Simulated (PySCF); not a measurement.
System: C8H14O2Si2.

Input

```
{"job": {"kind": "nmr", "xc": "PBE0", "basis": "pcSseg-1"}, "charge": 0, "multiplicity": 1}
C     -2.897862     3.152369     1.175967
C     -2.603155     2.351420     0.145165
C     -2.826722     0.876978     0.102365
Si    -1.222000     0.011040     0.566529
O     -0.707076     0.622626     2.020774
C     -1.211517    -1.868228     0.636285
C      0.180896    -2.328879     0.149939
Si     0.762077    -1.074783    -1.144158
C      2.560099    -0.777857    -1.097238
C      3.768451    -0.615501    -1.069706
C      5.204014    -0.412289    -1.035622
O     -0.106701     0.277851    -0.660397
H     -3.409949     2.773088     2.067154
H     -2.659745     4.218873     1.153245
H     -2.089702     2.781511    -0.723711
H     -3.601577     0.567668     0.823647
H     -3.136239     0.542270    -0.900644
H     -0.838963     1.575030     2.105520
H     -1.457936    -2.258211     1.636292
H     -1.997213    -2.235117    -0.047888
H      0.181922    -3.368410    -0.214721
H      0.905630    -2.285780     0.980520
H      0.376595    -1.431911    -2.540786
H      5.687385    -1.117294    -0.341508
H      5.648199    -0.557578    -2.032719
H      5.445717     0.609103    -0.702395
```

Command:

```sh
OMP_NUM_THREADS=2 python probes_run.py task.json out
```

Geometry: PBE0-D3(BJ)/def2-SVP.

All numbers below come from PBE0/pcSseg-1, SCF density, gas phase, non-relativistic (PySCF 2.14.0).

What can the converged electron density and electron localisation function tell about the bonding?

C–C (1.22 Å): ρ is about 2.7 e/Å³ halfway; the ELF peaks at about 0.85 between the atoms (a multiple bond).
Si–O (1.68 Å): ρ is about 1.1 e/Å³ halfway; the ELF peaks at about 0.85 between the atoms; a shared but strongly polarised pair.
C–Si (1.82 Å): ρ at the midpoint is about 0.97 e/Å³; the ELF peaks at about 0.95 between the atoms; localised, covalent bonding.

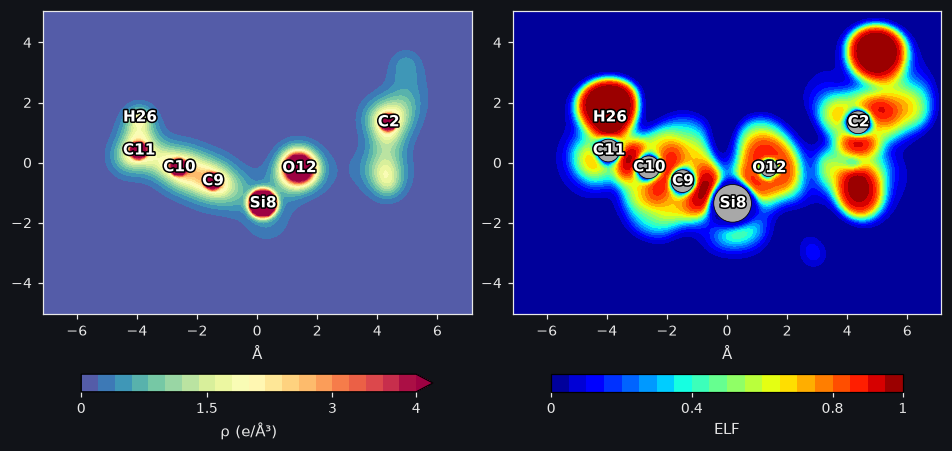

Computed electron density and electron localisation function on the plane of atoms C10, C11 and H26, in this order. Grey discs cover the atomic cores in the ELF map. 

Cost: the PBE0/pcSseg-1 NMR shielding run behind this (26 atoms in its input) took 2 min of wall time on 2 threads of Intel Xeon Platinum 8175M, with a peak memory of 2.6 GiB. The host was shared with other jobs, which can slow a run.
